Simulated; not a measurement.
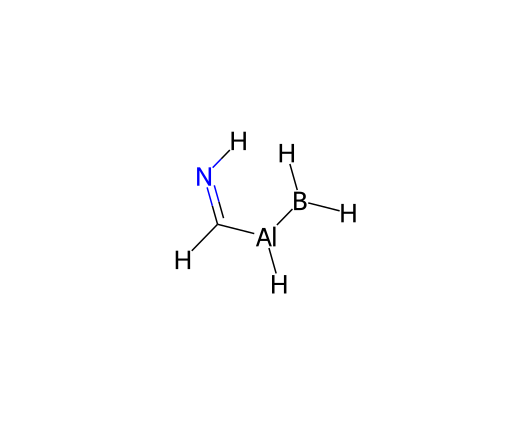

Simulated data, not a measurement (program: the program).

2D structure.

**Transcribe the drawing into SMILES.**

[H]/N=[CH]\[AlH][BH2]

**Give the formula, hydrogens included.**

CH5AlBN.

**An optimisation with PBE0-D4/def2-TZVP gave a structure of which point group?**

Cs. Other conformers may differ.

Cost: the PBE0-D4/def2-TZVP relaxation behind this (9 atoms in its input) took 27 s (wall time) on 2 threads of AMD EPYC 9R45. The host was shared, and the program was a development build.
